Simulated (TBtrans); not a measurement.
# Conductance against thickness: layers of ScN(001) between Ta(100) leads

Runs of layers of ScN(001) between Ta(100) leads, by PBE in SIESTA and TBtrans, DZP basis; each point is a run of its own. Spin–orbit coupling is left out. Both spins are treated alike.

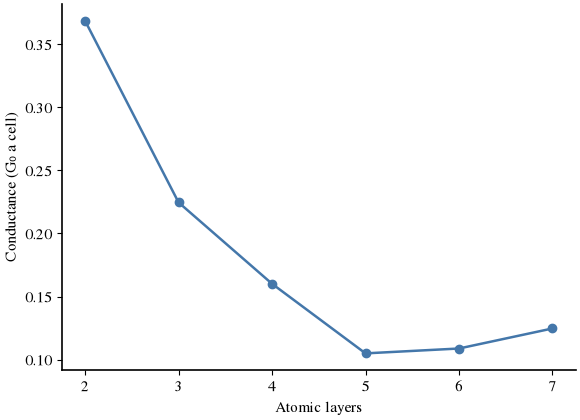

With two layers the conductance is 0.369 G₀ a cell, with seven it is 0.125.

Values given without a source come from calculations.

Measured cost of this study's runs, whether or not they are used above (TBtrans, transmission, PBE, k-mesh 8×8×2, basis DZP, transverse mesh 16×16), all on 8 MPI ranks of Arm Neoverse V1, shared host:

| formula | atoms | wall time |
| --- | --- | --- |
| ScTa6N | 16 | 54 s |
| Sc3Ta13N3 | 19 | 58 s |
| ScTa3N | 20 | 57 s |
| Sc5Ta13N5 | 23 | 60 s |
| ScTa2N | 24 | 61 s |
| Sc7Ta13N7 | 27 | 67 s |

Each time is that of one step. Some steps read the files of earlier runs, which need not all be listed here.
